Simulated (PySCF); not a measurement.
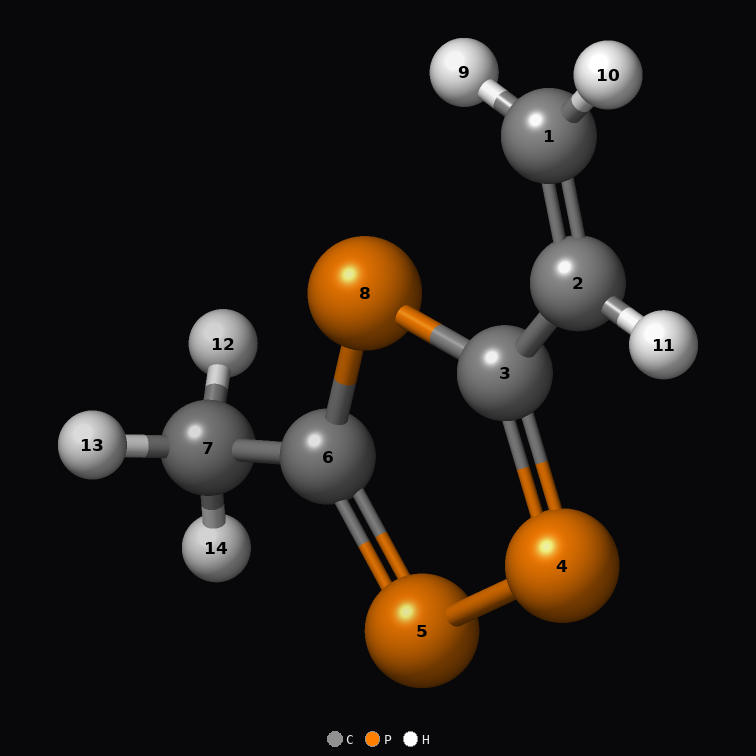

The atoms are numbered. Charge −1, singlet. The geometry was computed by an optimisation with GFN2-xTB. No frequency run is at hand to confirm it as a minimum.

### What is the geometry at P8?

P8 has 2 neighbours (C3 at 1.76, C6 at 1.74 Å); the arrangement is bent.

### How are the neighbours of atom 1 arranged?

C1 has 3 neighbours (C2 at 1.33, H9 at 1.08, H10 at 1.08 Å); the arrangement is trigonal planar.

### Describe the coordination of atom 6.

C6 has 3 neighbours (P5 at 1.74, C7 at 1.51, P8 at 1.74 Å); the arrangement is trigonal planar.

### What is the geometry at C7?

C7 has 4 neighbours (C6 at 1.51, H12 at 1.09, H13 at 1.09, H14 at 1.09 Å); the arrangement is tetrahedral.

### Which bond is the longest?

P4–P5, 2.084 Å.

### What is the dihedral angle C7–C6–P8–C3?

179° in size, that is anti.

Cost: the TDDFT B3LYP/def2-SVPD run behind this (14 atoms in its input) took 1.9 min of wall time on one thread (processor not recorded).
